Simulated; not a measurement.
**MgBe2Pt2 (element-swapped structure): how the settings move a single-point run**

Aim: see which settings change the result for MgBe2Pt2 (element-swapped structure), by how much, and at what cost.

Method: reference: DFT r2SCAN, plane waves, PAW, scalar-relativistic, no spin polarisation.

## Step 1: Starting point

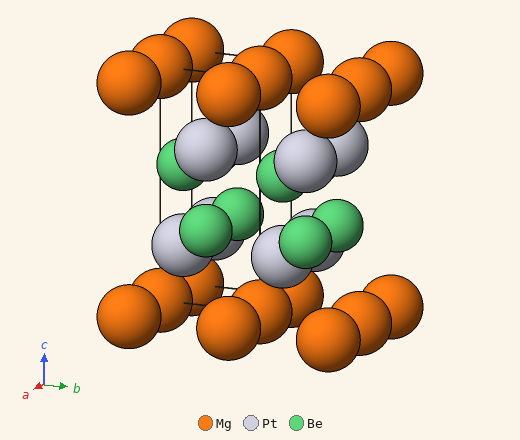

The starting structure, seen slightly off an axis (magnesium orange, platinum light grey, beryllium green). 2×2×1 cells are drawn. Atoms on the faces are drawn again on the opposite ones.

Structure file:

```xyz
5
Lattice="1.6259 2.8162 0.0000 -1.6259 2.8162 0.0000 0.0000 0.0000 5.5986" Properties=species:S:1:pos:R:3 pbc="T T T"
Mg    0.0000    0.0000    0.0000
Pt    0.0000    1.8775    1.5447
Pt    0.0000    3.7550    4.0540
Be    0.0000    1.8775    3.4823
Be    0.0000    3.7550    2.1163
```

## Step 2: Reference

input.yaml reads:

```yaml
crystal:
  lattice:
    - [1.625947, 2.816217, 0.0]
    - [-1.625947, 2.816217, 0.0]
    - [0.0, 0.0, 5.598631]
  atoms:
    - { symbol: Mg, position: [0.0, 0.0, 0.0] }
    - { symbol: Pt, position: [0.33333, 0.33334, 0.2759] }
    - { symbol: Pt, position: [0.66667, 0.66666, 0.7241] }
    - { symbol: Be, position: [0.33333, 0.33334, 0.622] }
    - { symbol: Be, position: [0.66667, 0.66666, 0.378] }
  symmetry: { tolerance: 0.0003 }
kpoints:
  mp_grid: { grid: [6, 6, 3], shift: [0, 0, 0] }
magnetization:
  spin_polarized: false
scf:
  occupations: { method: gaussian, width: 0.0143 }
hamiltonian:
  pseudopotentials: { kind: paw }
  xc: r2scan
basis:
  ecutwfc: 500
output:
  forces: true
  stress: true
  eigenvalues: true
  write_density: true
  write_potential: true
  elf: true
  volumetric_format: npy
```

The run is started by

```bash
> dft run input.yaml --threads 1 --pin off --max-ram 2560MiB --backend cpu --events-out ev --progress --plain --runs-dir out
```

Standard output (excerpt; [...] marks lines left out):

```text
Warning: the atoms were moved onto the symmetric positions of the space group found under crystal.symmetry.tolerance 3.0e-4 (fractional; no operation is sought that the atoms, as they stand in a round, miss by more than twice it, and no atom is moved by as much as it), and the run uses [...]
Warning: RAYON_NUM_THREADS=1 ignored (pool sized by the plan → 1); use --threads N
[...]
Pseudopotentials: kind: paw
Pseudopotential: Mg, paw, valence charge 10, recommended cutoff 500 eV (meta_gga), Mg.paw
Pseudopotential: Pt, paw, valence charge 18, recommended cutoff 500 eV (meta_gga), Pt.paw
Pseudopotential: Be, paw, valence charge 2, recommended cutoff 500 eV (meta_gga), Be.paw
Functional definition: r2SCAN
[...]
Crystal: 5 atoms, lattice volume = 51.272 Å³
Basis set: ecut = 500 eV, 1299 PW (Γ), exchange–correlation on 96×96×180 points (64 copies of the dense FFT grid, shifted against one another)
Bands: 30, of which v1, the nominal top of the filled ones, is band 25 counted from 1 (24 counted from 0)
Symmetry: 12 space group operations
Space group: P-3m1 (ITA 164), of the structure as read, at distance tolerance 1.1e-3 Å
k-points: 17 of 108
[...]
SCF iter   1: F=—  HF=-27182.899031 eV  |F-HF|=—  |Δ(HF+E_count)|=         —  Δρ=1.48e-2  dr2=2.44e-1  dr2_τ=3.11e-1  ethr=1.77e-3  ⟨swp⟩=7.2  Hψ=2405  notcnv=0
[...]
SCF iter   7: F=-27182.962392 eV  HF=-27182.962392 eV  |F-HF|=3.50e-8  |Δ(HF+E_count)|=   2.68e-7  Δρ=1.05e-5  dr2=5.34e-8  dr2_τ=2.70e-9  ethr=2.00e-10  ⟨swp⟩=13.1  Hψ=3772  notcnv=0
[...]
SCF converged after 7 iterations
Free energy (F): -27182.962392 eV
[...]
E sigma→0 (E₀):  -27182.962086 eV
Entropy (-TS):   -0.000612 eV (-0.122 meV/atom)
Fermi energy:    19.680764 eV
[...]
--- Forces (eV/Å), atoms counted from 1 ---
  atom   1  Mg     0.00000000     0.00000000     0.00000000
  atom   2  Pt    -0.00000000     0.00000000    -4.72343978
  atom   3  Pt     0.00000000    -0.00000000     4.72343978
  atom   4  Be     0.00000000    -0.00000000     1.24433700
  atom   5  Be    -0.00000000     0.00000000    -1.24433700
[...]
--- Stress (GPa, compression-positive) ---
       98.662324       0.000000       0.000000
        0.000000      98.662324       0.000000
        0.000000       0.000000     103.724492
  P = ⅓ Tr σ = 100.3497 GPa (1003.497 kbar)
--- Band table (eV; the first three rows and the last of 17) ---
[...]
```

It took 5 s on 1 thread of Arm Neoverse V2, shared host; peak memory 0.42 GiB.

## Step 3: Changed: mp_grid.shift [0.5, 0.5, 0.5]

Edit input.yaml of step 2 so:

```diff
@@ -13,3 +13,3 @@
 kpoints:
-  mp_grid: { grid: [6, 6, 3], shift: [0, 0, 0] }
+  mp_grid: { grid: [6, 6, 3], shift: [0.5, 0.5, 0.5] }
 magnetization:
@@ -27,5 +27 @@
   eigenvalues: true
-  write_density: true
-  write_potential: true
-  elf: true
-  volumetric_format: npy
```

The run is started by

```bash
> dft run input.yaml --threads 1 --pin off --max-ram 2560MiB --backend cpu --events-out ev --progress --plain --runs-dir out
```

Standard output (excerpt; [...] marks lines left out):

```text
Warning: the atoms were moved onto the symmetric positions of the space group found under crystal.symmetry.tolerance 3.0e-4 (fractional; no operation is sought that the atoms, as they stand in a round, miss by more than twice it, and no atom is moved by as much as it), and the run uses [...]
Warning: crystal.symmetry: narrowed to the stabiliser of the k-point mesh — unitary ops 12 → 4; excluded 8 operations that carry a point of the 6×6×3 mesh (shift [0.5, 0.5, 0.5]) off the mesh (the run samples exactly the mesh kpoints.mp_grid names, as under crystal.symmetry.detect: false, [...]
Warning: RAYON_NUM_THREADS=1 ignored (pool sized by the plan → 1); use --threads N
[...]
[... 5 set-up lines as earlier in the session ...]
[...]
Crystal: 5 atoms, lattice volume = 51.272 Å³
Basis set: ecut = 500 eV, 1299 PW (Γ), exchange–correlation on 96×96×180 points (64 copies of the dense FFT grid, shifted against one another)
Bands: 30, of which v1, the nominal top of the filled ones, is band 25 counted from 1 (24 counted from 0)
Symmetry: 4 space group operations
k-points: 33 of 108
[...]
SCF iter   1: F=—  HF=-27183.022049 eV  |F-HF|=—  |Δ(HF+E_count)|=         —  Δρ=1.52e-2  dr2=2.21e-1  dr2_τ=3.15e-1  ethr=1.77e-3  ⟨swp⟩=7.1  Hψ=4607  notcnv=0
[...]
SCF iter   7: F=-27183.090163 eV  HF=-27183.090163 eV  |F-HF|=7.78e-9  |Δ(HF+E_count)|=   1.66e-7  Δρ=1.09e-5  dr2=4.77e-8  dr2_τ=7.95e-9  ethr=2.00e-10  ⟨swp⟩=9.6  Hψ=4182  notcnv=0
[...]
SCF converged after 7 iterations
Free energy (F): -27183.090163 eV
[...]
E sigma→0 (E₀):  -27183.089904 eV
Entropy (-TS):   -0.000519 eV (-0.104 meV/atom)
Fermi energy:    19.365954 eV
[...]
--- Forces (eV/Å), atoms counted from 1 ---
  atom   1  Mg     0.00000000     0.00000000     0.00000000
  atom   2  Pt     0.00000000     0.01379095    -4.61429116
  atom   3  Pt     0.00000000    -0.01379095     4.61429116
  atom   4  Be     0.00000000    -0.07269872     0.99473610
  atom   5  Be     0.00000000     0.07269872    -0.99473610
[...]
--- Stress (GPa, compression-positive) ---
       97.873669       0.000000       0.000000
        0.000000      96.573162      -0.003833
        0.000000      -0.003833     107.291136
  P = ⅓ Tr σ = 100.5793 GPa (1005.793 kbar)
--- Band table (eV; the first three rows and the last of 33) ---
[...]
```

Run time: 7.1 s. Hardware: 1 thread of Arm Neoverse V2, shared host; peak memory 0.46 GiB.

Changing the k-point mesh moves the energy by -25.6 meV/atom, and the largest force goes from 4.72 to 4.61 eV/Å. Sampling errors of the energy have no fixed sign.

## Step 4: Variant: dr2_threshold 1.0e-06

Edit input.yaml of step 2 so:

```diff
@@ -18,2 +18,3 @@
   occupations: { method: gaussian, width: 0.0143 }
+  convergence: { dr2_threshold: 1.0e-06 }
 hamiltonian:
@@ -27,5 +28 @@
   eigenvalues: true
-  write_density: true
-  write_potential: true
-  elf: true
-  volumetric_format: npy
```

The run is started by

```bash
> dft run input.yaml --threads 1 --pin off --max-ram 2560MiB --backend cpu --events-out ev --progress --plain --runs-dir out
```

Standard output (excerpt; [...] marks lines left out):

```text
Warning: the atoms were moved onto the symmetric positions of the space group found under crystal.symmetry.tolerance 3.0e-4 (fractional; no operation is sought that the atoms, as they stand in a round, miss by more than twice it, and no atom is moved by as much as it), and the run uses [...]
Warning: scf.convergence.dr2_threshold = 1e-6 eV is looser than this run's default, which is 1e-7 eV or tighter. The error in the forces grows as the threshold's square root, so leave the key out unless less accurate forces are enough
Warning: output.stress: scf.convergence.dr2_threshold = 1e-6 eV is looser than the 5e-10 eV advised for a printed stress (1e-10 eV for each atom of the cell: 5). What an SCF threshold leaves in a stress goes as its square root, and in the free energy as the threshold itself, and one [...]
Warning: RAYON_NUM_THREADS=1 ignored (pool sized by the plan → 1); use --threads N
[...]
[... 5 set-up lines as earlier in the session ...]
[...]
Crystal: 5 atoms, lattice volume = 51.272 Å³
Basis set: ecut = 500 eV, 1299 PW (Γ), exchange–correlation on 96×96×180 points (64 copies of the dense FFT grid, shifted against one another)
Bands: 30, of which v1, the nominal top of the filled ones, is band 25 counted from 1 (24 counted from 0)
[... 2 set-up lines as earlier in the session ...]
k-points: 17 of 108
[...]
SCF iter   1: F=—  HF=-27182.899031 eV  |F-HF|=—  |Δ(HF+E_count)|=         —  Δρ=1.48e-2  dr2=2.44e-1  dr2_τ=3.11e-1  ethr=1.77e-3  ⟨swp⟩=7.2  Hψ=2405  notcnv=0
[...]
SCF iter   6: F=-27182.962392 eV  HF=-27182.962391 eV  |F-HF|=1.58e-7  |Δ(HF+E_count)|=   3.84e-6  Δρ=3.31e-5  dr2=4.02e-7  dr2_τ=6.86e-8  ethr=2.00e-9  ⟨swp⟩=9.5  Hψ=2445  notcnv=0
[...]
SCF converged after 6 iterations
Free energy (F): -27182.962392 eV
[...]
E sigma→0 (E₀):  -27182.962086 eV
Entropy (-TS):   -0.000611 eV (-0.122 meV/atom)
Fermi energy:    19.680850 eV
[...]
--- Forces (eV/Å), atoms counted from 1 ---
  atom   1  Mg    -0.00000000     0.00000000     0.00000000
  atom   2  Pt    -0.00000000     0.00000000    -4.72342158
  atom   3  Pt     0.00000000    -0.00000000     4.72342158
  atom   4  Be     0.00000000     0.00000000     1.24444082
  atom   5  Be    -0.00000000     0.00000000    -1.24444082
[...]
--- Stress (GPa, compression-positive) ---
       98.662198      -0.000000       0.000000
       -0.000000      98.662198       0.000000
        0.000000       0.000000     103.725448
  P = ⅓ Tr σ = 100.3499 GPa (1003.499 kbar)
--- Band table (eV; the first three rows and the last of 17) ---
[...]
```

Run time: 4.3 s. Hardware: 1 thread of Arm Neoverse V2, shared host; peak memory 0.42 GiB.

Same state: the changed convergence setting leaves the energy within 0.5 meV/atom.

(Part 1 of 2 ends here.)
